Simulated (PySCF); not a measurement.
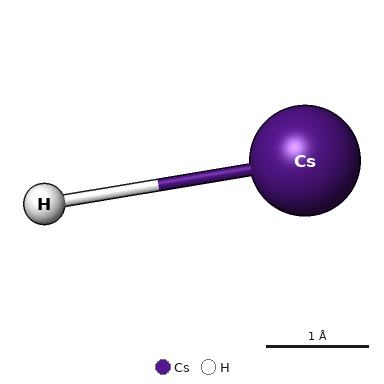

A diatomic species, drawn at its PBE0/jorge-DZP-DKH bond length. The species is neutral and a spin singlet. Program: PySCF 2.14.0; spin-free X2C-1e, Gaussian nucleus.

Give the equilibrium distance, the harmonic wavenumber and the dissociation energy to ground-configuration atoms with LC-wPBE/jorge-DZP-DKH; M06-2X/jorge-DZP-DKH; MN15/jorge-DZP-DKH; MP2/jorge-DZP-DKH; PBE0/jorge-DZP-DKH.

The species is CsH.

```tsv
level	r_e (Å)	ω_e (cm⁻¹)	D_e (eV)
LC-wPBE/jorge-DZP-DKH	2.604	896	1.38
M06-2X/jorge-DZP-DKH	2.608	887	1.40
MN15/jorge-DZP-DKH	2.618	844	1.45
MP2/jorge-DZP-DKH	2.676	830	0.99
PBE0/jorge-DZP-DKH	2.616	855	1.32
```
